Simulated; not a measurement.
**Errors in the atomisation enthalpy at 298 K**

6 molecules holding an element past argon; the atomisation enthalpy at 298 K in kJ/mol, computed less measured. Shapes, held fixed at every level: PBE0-D4/def2-TZVP. Flexible molecules stand in one conformer, not always the lowest. Thermal terms are harmonic and unscaled (PBE0-D4/def2-TZVP); the spin-orbit lowering of the free atoms is taken from their spectra. Programs: an electronic-structure code. Measured values: Active Thermochemical Tables, CRC Handbook of Chemistry and Physics, NIST-JANAF tables.

Levels: A = BHLYP-D4/def2-TZVPP; B = r2SCAN0-D4/def2-TZVPP; C = MP2/def2-SVP; D = CCSD/def2-TZVPP.

```
                              molecule  from tabulated heats     A    B     C     D
                BBrF2 (SMILES FB(F)Br)                  1661   -86  -27   +21   -79
                 BI3 (boron triiodide)                   819   -17  +36   +23   -36
         CHBr2F (dibromofluoromethane)                  1417  -109  -40   -68   -98
C2Br2F4 (1,2-dibromotetrafluoroethane)                  2764  -222  -66   -14  -178
       C2BrF5 (bromopentafluoroethane)                  3007  -238  -81    +4  -183
            C3H6I2 (1,2-diiodopropane)                  3637  -123  -48  -163  -162
```

(1) Sum up the errors.

Answers

(1) 
```csv
level,kind,mean error,mean absolute error,worst case
BHLYP-D4/def2-TZVPP,global hybrid,-132.5,132.5,C2BrF5
r2SCAN0-D4/def2-TZVPP,global hybrid,-37.7,49.7,C2BrF5
MP2/def2-SVP,perturbation theory,-32.8,48.8,C3H6I2
CCSD/def2-TZVPP,coupled cluster or CI,-122.7,122.7,C2BrF5
```

On this set MP2/def2-SVP has the smallest mean absolute error and BHLYP-D4/def2-TZVPP the largest. BHLYP-D4/def2-TZVPP is too low in 6 of 6; r2SCAN0-D4/def2-TZVPP is too low in 5 of 6; CCSD/def2-TZVPP is too low in 6 of 6. The heats of C2BrF5, C3H6I2 come from older tables and can be uncertain by 10 kJ/mol or more. The molecules' own spin-orbit binding is left out, so errors for heavy halides read too negative. Heats of the atoms come from ATcT where it has them, that of boron, 570 kJ/mol, from recent work. The levels differ in basis as well as in method. With so many references in doubt the order of the levels isn't settled. The tabulated values of BBrF2, BI3, C2Br2F4 are in doubt (older tables, estimates, or at odds with other calculations) and kept here. Over the 3 molecules whose values aren't doubted the mean absolute errors are A 156.7; B 56.3; C 78.3; D 147.7. The smallest two are near a tie. The largest two are near a tie. Correlated wave functions converge slowly with the basis. CCSD also lacks the triples, which bind further. For atoms past krypton def2 sets carry core potentials with scalar relativity. Relativity is left out for Br. Outer-core shells of Br, I are correlated, in sets that cover them unevenly. The set is small.

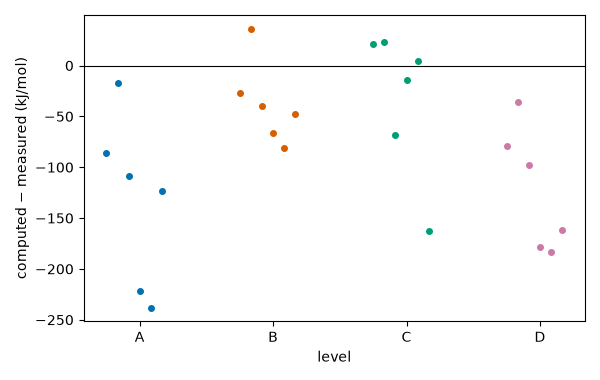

Errors of each level, one point a molecule.

Timing: 30 timed runs behind this (inputs of 4 to 11 atoms) took 1.4 s to 2.3 min of wall time each (median 6.3 s), on 2 to 4 threads of various AMD EPYC, Arm Neoverse and Intel Xeon processors, plus one NVIDIA H100 GPU for 13 of the runs. Among them: BHLYP-D4/def2-TZVPP single point (6 runs), 1.8 to 7 s each on 2 to 4 threads, plus one NVIDIA H100 GPU for 2 of the runs; r2SCAN0-D4/def2-TZVPP single point (6 runs), 2 to 10 s each on 2 to 4 threads, plus one NVIDIA H100 GPU for 2 of the runs; PBE0-D4/def2-TZVP vibrational analysis (6 runs), 24 s to 2.3 min each on 2 to 4 threads, plus one NVIDIA H100 GPU for 3 of the runs. Launch command of the longest: `dft run in.yaml --threads 2 --pin off --events-out ev --progress --plain --max-ram 32768MiB --backend cuda --devices 0, --max-vram 18GiB`. This isn't a like-for-like benchmark. The hosts and some GPUs were shared, so the times are rough. The program was a development build.
